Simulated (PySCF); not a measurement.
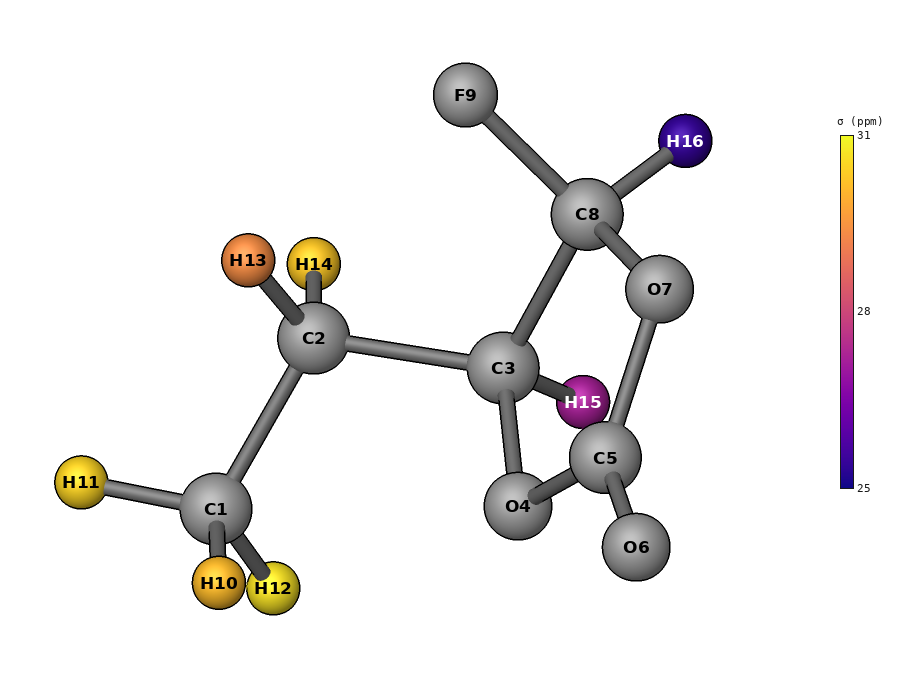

Atoms are coloured by their isotropic NMR shieldings (H only, the others grey). Geometry: an image of a reaction path computed with GFN2-xTB, not a minimum. Properties computed with GIAO PBE0/pcSseg-1 NMR shielding, non-relativistic, gas phase (PySCF 2.14.0).

Which H atom is the most shielded (lowest chemical shift)?

H12 (30.69 ppm).

Which H atom is the least shielded (highest chemical shift)?

H16 (25.42 ppm).

How wide is the range of H shifts?

5.27 ppm.

List the isotropic NMR shieldings of the H atoms.

```json
{"atom": "H10", "σ (ppm)": "30.13"}
{"atom": "H11", "σ (ppm)": "30.47"}
{"atom": "H12", "σ (ppm)": "30.69"}
{"atom": "H13", "σ (ppm)": "29.37"}
{"atom": "H14", "σ (ppm)": "30.30"}
{"atom": "H15", "σ (ppm)": "27.20"}
{"atom": "H16", "σ (ppm)": "25.42"}
```

Run time: the PBE0/pcSseg-1 NMR shielding run behind this (16 atoms in its input) took 20 s of wall time on one thread of Arm Neoverse V2, with a peak memory of 0.89 GiB. The host was shared, so the time is rough.
